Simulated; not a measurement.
# Geometry relaxation, with input and output: CH₇ClN₂Si (part 1 of 2)

CH₇ClN₂Si, computed with UKS PBE-D4/STO-3G.

The input holds or restrains some coordinates. It belongs to a series of runs on one base structure; here: pulled along the bonds that form and break, towards end B. Figures and captions count atoms from 1; the log counts them from 0 in places.

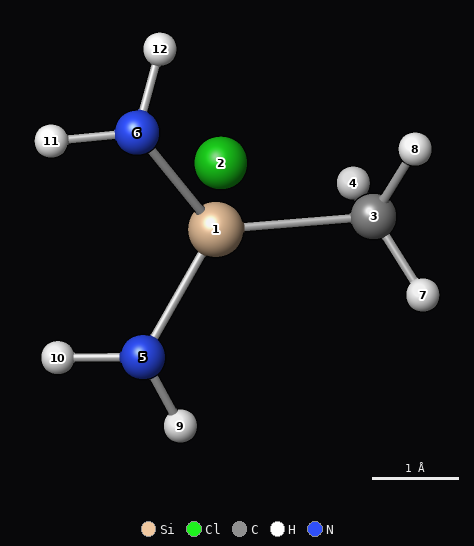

Figure 1. The starting structure (ball-and-stick view, seen at a tilt; atoms are numbered from 1 in the order of the input).

Summary:

| quantity | value |
| --- | --- |
| outcome | converged under the restraints of the input |
| total energy | −24234.5802 eV |
| mean-field energy | −24234.3058 eV |
| largest force (length of the vector) at the end, held atoms and coordinates included | 1.504 eV/Å |
| hardware | 1 thread of Intel Xeon (Sapphire Rapids), 64 GiB of memory available, shared host |
| wall time | 37 s |
| peak memory | 0.19 GiB |

The input:
```yaml
crystal:
  periodic: [false, false, false]
  atoms:
    - { symbol: Si, position_ang: [-0.0873, -0.0805, -0.1697] }
    - { symbol: Cl, position_ang: [-0.7517, 1.0099, 1.9678] }
    - { symbol: C, position_ang: [1.5933, 0.1977, 0.5717] }
    - { symbol: H, position_ang: [0.973, 0.7966, 1.6567] }
    - { symbol: "N", position_ang: [-0.7432, 0.8549, -1.4432] }
    - { symbol: "N", position_ang: [-0.8279, -1.6184, -0.2306] }
    - { symbol: H, position_ang: [2.2504, 0.8749, 0.0441] }
    - { symbol: H, position_ang: [2.1333, -0.6919, 0.8654] }
    - { symbol: H, position_ang: [-0.3632, 1.7745, -1.6002] }
    - { symbol: H, position_ang: [-1.7424, 0.8658, -1.583] }
    - { symbol: H, position_ang: [-1.7546, -1.7278, -0.6153] }
    - { symbol: H, position_ang: [-0.6798, -2.2557, 0.5362] }
magnetization:
  spin_polarized: true
basis:
  gaussian: { orbitals: STO-3G }
hamiltonian:
  xc: pbe
  dispersion: d4
relax:
  f_tol: 0.15
  max_steps: 25
  restrain:
    - { distance: [3, 1], at: 1.33, k: 30.0 }
    - { distance: [0, 1], at: 3.43, k: 30.0 }
    - { distance: [3, 2], at: 2.37, k: 30.0 }
output:
  orbitals: {}
```

Run as:
```bash
dft run input.yaml --threads 1 --pin off --max-ram 2048MiB --backend cpu --events-out ev --progress --plain --runs-dir out
```

The program's output:
```
The last accepted step is kept in [file] (removed where the run ends without a failure and the disk answers)
Engine: dft, x86_64-unknown-linux-gnu
Functional definition: PBE
  parameter kappa = 0.804
  parameter beta = 0.06672455060314922
  exchange = pbe_x(kappa = kappa, mu = beta*pi^2/3)
  correlation = pbe_c(beta = beta)
550 factors; integrals over basis functions are off by at most 8.7e-6 eV
mean field evaluation 1: about -24232.3990 eV, gradient 2.3e1 eV
mean field evaluation 2: about -24229.4584 eV, gradient 3.2e1 eV
mean field evaluation 4: about -24236.3948 eV, gradient 1.5e0 eV
mean field evaluation 8: about -24236.3267 eV, gradient 5.5e-2 eV
mean field -24236.32676533 eV, -890.6685806534 hartree, gradient 2.5e-5 eV, S^2 0.000000; 0 other end points of the search recorded, 0 dependent functions left out
the calculation of the forces begins
reference -24236.32679315 eV, -890.6685816760 hartree; 29, 29 occupied and 11, 11 virtual orbitals, 550 factors
relax step   1: F+E_penalty+E_count = -24236.62718913 eV  Δ(F+E_penalty+E_count) = +0.000e0 eV  max|allowed force component| = 3.323e0 eV/Å  E_restraint = 30.63018114 eV  max|allowed force component, restraints' pulls added| = 2.302e1 eV/Å  Δτ_max = 0.0000 Å  (25 SCF iters, accepted)
  distance H 3 - Cl 1 = 1.7655 Å
  distance Si 0 - Cl 1 = 2.4898 Å
  distance H 3 - C 2 = 1.3859 Å
these checks for a lower state are left out or cut short: starts, cluster_reference, orbital_swaps, neighbouring_geometries, increment
550 factors; integrals over basis functions are off by at most 8.7e-6 eV
mean field evaluation 16: about -24234.8045 eV, gradient 1.2e0 eV
mean field -24234.72742537 eV, -890.6098059941 hartree, gradient 1.3e-5 eV, S^2 0.000000; 0 other end points of the search recorded, 0 dependent functions left out
[... from here on the field's lines of each further geometry are left out, up to the last ...]
relax step   2: F+E_penalty+E_count = -24235.03087477 eV  Δ(F+E_penalty+E_count) = +1.596e0 eV  max|allowed force component| = 3.514e0 eV/Å  E_restraint = 14.30046917 eV  max|allowed force component, restraints' pulls added| = 1.685e1 eV/Å  Δτ_max = 0.1916 Å  (31 SCF iters, accepted)
relax step   3: F+E_penalty+E_count = -24234.36959568 eV  Δ(F+E_penalty+E_count) = +6.613e-1 eV  max|allowed force component| = 3.871e0 eV/Å  E_restraint = 4.24071130 eV  max|allowed force component, restraints' pulls added| = 9.021e0 eV/Å  Δτ_max = 0.1949 Å  (32 SCF iters, accepted)
relax step   4: F+E_penalty+E_count = -24234.16769337 eV  Δ(F+E_penalty+E_count) = +2.019e-1 eV  max|allowed force component| = 1.726e0 eV/Å  E_restraint = 0.04630011 eV  max|allowed force component, restraints' pulls added| = 1.677e0 eV/Å  Δτ_max = 0.1945 Å  (33 SCF iters, accepted)
relax step   5: F+E_penalty+E_count = -24234.30797231 eV  Δ(F+E_penalty+E_count) = -1.403e-1 eV  max|allowed force component| = 1.028e0 eV/Å  E_restraint = 0.04489736 eV  max|allowed force component, restraints' pulls added| = 8.150e-1 eV/Å  Δτ_max = 0.1947 Å  (28 SCF iters, accepted)
relax step   6: F+E_penalty+E_count = -24234.33244370 eV  Δ(F+E_penalty+E_count) = -2.447e-2 eV  max|allowed force component| = 1.333e0 eV/Å  E_restraint = 0.02898422 eV  max|allowed force component, restraints' pulls added| = 4.110e-1 eV/Å  Δτ_max = 0.2000 Å  (27 SCF iters, accepted)
relax step   7: F+E_penalty+E_count = -24234.40029956 eV  Δ(F+E_penalty+E_count) = -6.786e-2 eV  max|allowed force component| = 1.383e0 eV/Å  E_restraint = 0.02738324 eV  max|allowed force component, restraints' pulls added| = 3.467e-1 eV/Å  Δτ_max = 0.1541 Å  (26 SCF iters, accepted)
relax step   8: F+E_penalty+E_count = -24234.46955305 eV  Δ(F+E_penalty+E_count) = -6.925e-2 eV  max|allowed force component| = 8.093e-1 eV/Å  E_restraint = 0.05673702 eV  max|allowed force component, restraints' pulls added| = 1.079e0 eV/Å  Δτ_max = 0.1946 Å  (28 SCF iters, accepted)
relax step   9: F+E_penalty+E_count = -24234.52197759 eV  Δ(F+E_penalty+E_count) = -5.242e-2 eV  max|allowed force component| = 5.154e-1 eV/Å  E_restraint = 0.09732622 eV  max|allowed force component, restraints' pulls added| = 1.698e0 eV/Å  Δτ_max = 0.1778 Å  (29 SCF iters, accepted)
relax step  10: F+E_penalty+E_count = -24234.54703909 eV  Δ(F+E_penalty+E_count) = -2.506e-2 eV  max|allowed force component| = 1.211e0 eV/Å  E_restraint = 0.02758480 eV  max|allowed force component, restraints' pulls added| = 2.148e-1 eV/Å  Δτ_max = 0.1626 Å  (29 SCF iters, accepted)
relax step  11: F+E_penalty+E_count = -24234.56976220 eV  Δ(F+E_penalty+E_count) = -2.272e-2 eV  max|allowed force component| = 1.253e0 eV/Å  E_restraint = 0.02834091 eV  max|allowed force component, restraints' pulls added| = 1.641e-1 eV/Å  Δτ_max = 0.1293 Å  (30 SCF iters, accepted)
the calculation of the forces begins
reference -24234.30583979 eV, -890.5943130098 hartree; 29, 29 occupied and 11, 11 virtual orbitals, 550 factors
relax step  12: F+E_penalty+E_count = -24234.58013386 eV  Δ(F+E_penalty+E_count) = -1.037e-2 eV  max|allowed force component| = 1.207e0 eV/Å  E_restraint = 0.03179426 eV  max|allowed force component, restraints' pulls added| = 8.511e-2 eV/Å  Δτ_max = 0.0486 Å  (30 SCF iters, accepted)
  distance H 3 - Cl 1 = 1.3755 Å
  distance Si 0 - Cl 1 = 3.4259 Å
  distance H 3 - C 2 = 2.3643 Å
550 factors; integrals over basis functions are off by at most 1.6e-5 eV
mean field evaluation 96: about -24234.3058 eV, gradient 9.0e-6 eV
```

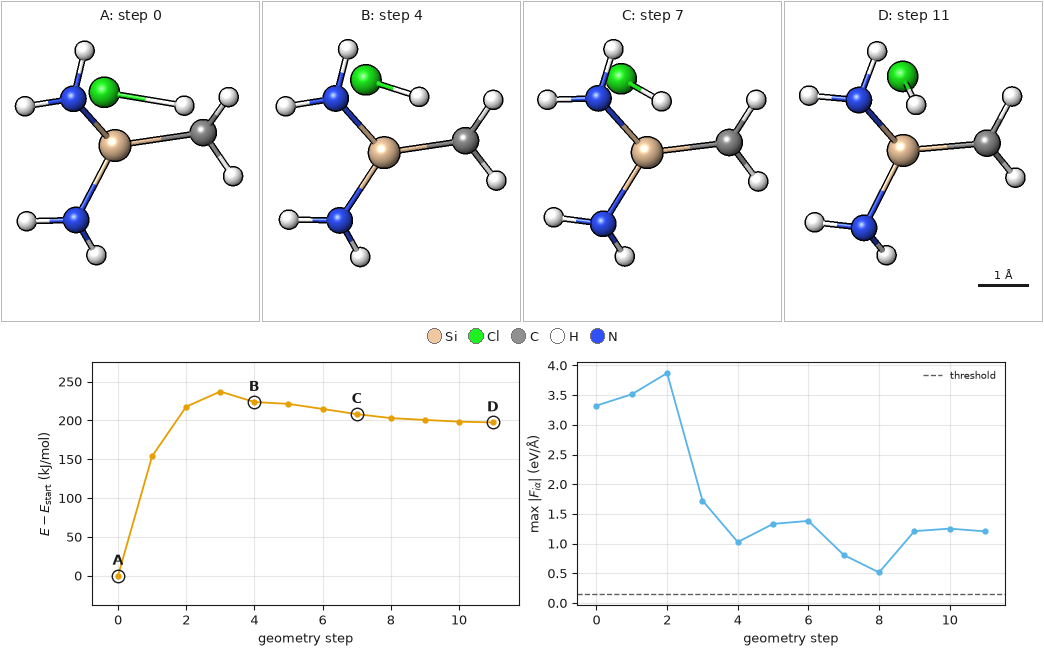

Figure 2. Frames of the restrained relaxation (ball-and-stick view, seen at a tilt) above the curves, on which the letters mark them (the first geometry is step 0 here and step 1 in the log).

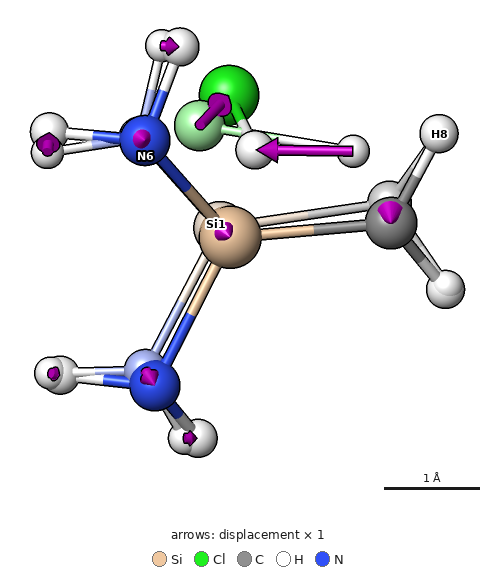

Figure 3. Start (faint) and end (solid) with the displacements as pink arrows, at true length (ball-and-stick view, seen at a tilt). The two geometries are laid on each other by the best rigid fit. The atom that moves furthest after the best rigid fit is H4 (1.04 Å). Largest moves by element: H 1.04 Å, Cl 0.78 Å, C 0.49 Å, Si 0.26 Å, N 0.24 Å. Among the contacts that change: Cl2–H4 1.765 → 1.376 Å, Si1–C3 1.858 → 1.721 Å, Si1–N5 1.711 → 1.772 Å, N5–H10 1.009 → 1.060 Å. New bonds form: Cl2–H4 (1.77 → 1.38 Å). Among the angles that change: Si1–N6–H11 120.6° → 111.0°, Si1–N6–H12 118.6° → 109.7°, Si1–N5–H9 118.1° → 109.5°. The energy rises by 197.5 kJ/mol in 11 geometry steps. The largest force component goes from 3.3 to 1.2 eV/Å. (Atoms are counted from 1 in the order of the input.)

```
mean field -24234.30581234 eV, -890.5943120010 hartree, gradient 9.0e-6 eV, S^2 0.000000; 2 other end points of the search recorded, 0 dependent functions left out
the calculation of the forces begins
reference -24234.30583979 eV, -890.5943130098 hartree; 29, 29 occupied and 11, 11 virtual orbitals, 550 factors
Total energy: -24234.58016131 eV, -890.6043941397 hartree
Atom 0 at     0.055484    -0.179039    -0.355168 Å, force    -0.080098     0.038163     0.089352 eV/Å
Atom 1 at    -0.546685     1.343366     2.654197 Å, force    -0.468292     0.529485     1.014237 eV/Å
Atom 2 at     1.700318    -0.031597     0.128236 Å, force    -0.040554     0.078819     0.132523 eV/Å
Atom 3 at    -0.044209     0.750177     1.519452 Å, force     0.635936    -0.633025    -1.206891 eV/Å
Atom 4 at    -0.616119     0.840525    -1.639625 Å, force     0.005369     0.008409    -0.009633 eV/Å
Atom 5 at    -0.755180    -1.754079    -0.354088 Å, force     0.000508    -0.016300    -0.004865 eV/Å
Atom 6 at     2.238268     0.919930     0.028018 Å, force    -0.018543    -0.029472     0.002989 eV/Å
Atom 7 at     2.150425    -0.741030     0.834483 Å, force    -0.019721     0.022984    -0.013702 eV/Å
Atom 8 at    -0.232182     1.824492    -1.546961 Å, force    -0.009510    -0.004804     0.004826 eV/Å
Atom 9 at    -1.662317     0.963102    -1.518049 Å, force     0.002910    -0.003650    -0.002597 eV/Å
Atom 10 at    -1.805401    -1.640525    -0.266216 Å, force    -0.000841    -0.000115    -0.003951 eV/Å
Atom 11 at    -0.482503    -2.295323     0.515622 Å, force    -0.007165     0.009507    -0.002288 eV/Å
Dipole moment:    -0.288479    -0.123347    -0.290109 e Å
```

Trajectory as extended XYZ (Å, eV, eV/Å), 12 frames, from step=1 to step=12:
```
12
Properties=species:S:1:pos:R:3:forces:R:3 step=1 energy=-24236.62719
Si   -0.0873   -0.0805   -0.1697   -0.6499   0.8294   1.7303
Cl   -0.7517    1.0099    1.9678   -1.3668  -0.3638  -0.7995
C     1.5933    0.1977    0.5717   -1.9524   1.7633   3.0586
H     0.9730    0.7966    1.6567    2.9558  -1.8759  -3.3234
N    -0.7432    0.8549   -1.4432    1.2796  -1.5360   0.3100
N    -0.8279   -1.6184   -0.2306    1.4553   1.1192  -0.6103
H     2.2504    0.8749    0.0441    0.3956   0.5246  -0.5740
H     2.1333   -0.6919    0.8654    0.2949  -0.8057   0.1005
H    -0.3632    1.7745   -1.6002    0.6932   1.7323  -0.2903
H    -1.7424    0.8658   -1.5830   -1.7747  -0.0423  -0.2787
H    -1.7546   -1.7278   -0.6153   -1.6003  -0.1399  -0.6543
H    -0.6798   -2.2557    0.5362    0.2698  -1.2053   1.3312
12
Properties=species:S:1:pos:R:3:forces:R:3 step=2 energy=-24235.03088
Si   -0.0268   -0.1474   -0.2987    1.9379   0.8596   1.9198
Cl   -0.7327    1.0815    2.1126   -0.2934  -0.1669  -0.3707
C     1.6338    0.1450    0.4739   -3.5139   1.4087   2.3043
H     0.8383    0.8638    1.7752    1.3003  -1.5166  -2.7529
N    -0.7405    0.8525   -1.4600    0.4076  -0.6474  -0.1560
N    -0.8262   -1.6302   -0.2407    0.5014   0.2159  -0.3313
H     2.2651    0.8832    0.0311    0.6979   0.7348  -0.7830
H     2.1457   -0.7082    0.8651    0.5393  -1.0928   0.1087
H    -0.3580    1.7869   -1.6018    0.4500   1.0845  -0.1644
H    -1.7547    0.8646   -1.5833   -1.0929  -0.0182  -0.1829
H    -1.7673   -1.7289   -0.6195   -1.1391  -0.1493  -0.3800
H    -0.6770   -2.2628    0.5461    0.2049  -0.7125   0.7884
```
